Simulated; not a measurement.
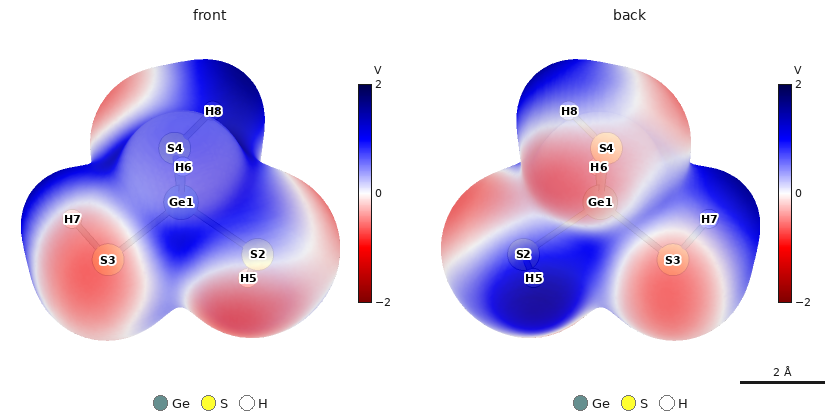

GeH₄S₃ (SMILES [SH][GeH]([SH])[SH]). The electrostatic potential painted on the density surface at 0.002 e/bohr³, seen from the front and from behind; red is negative and blue positive.

Geometry: PBE0-D4/def2-SVP.

Computed with isolated molecule in a Gaussian basis; Kohn-Sham density functional theory, functional PBE0.

```csv
atom,x (Å),y (Å),z (Å)
Ge,0.1094,0.2770,0.3328
S,-1.1337,1.8615,-0.5925
S,2.0415,0.2186,-0.7588
S,-0.7355,-1.7718,0.1251
H,-1.1462,1.2630,-1.8041
H,0.2342,0.6694,1.8144
H,2.3942,-0.9866,-0.2562
H,-1.6717,-1.5883,1.0834
```

Question: Which sites attract a positive test charge, and which a negative one?

Answer: A positive charge is drawn to the negative regions and a negative charge to the positive ones. The most negative region (about −0.6 V, or −14 kcal/mol for a unit charge) lies over S2, S3 and S4, the most positive (about +1.6 V, or +37 kcal/mol for a unit charge) over H7 and H8.

Question: How polar is the molecule by this calculation?

Answer: Its dipole moment is 1.15 D.

Cost: the run behind this (8 atoms in its input) took 12 s (wall time) on 2 threads of Arm Neoverse V1. Command: `dft run input.yaml --threads 2 --pin off --max-ram 5220MiB --events-out events.jsonl --progress --plain --runs-dir runs`. The host was shared, so the time is rough. The program was a development build.
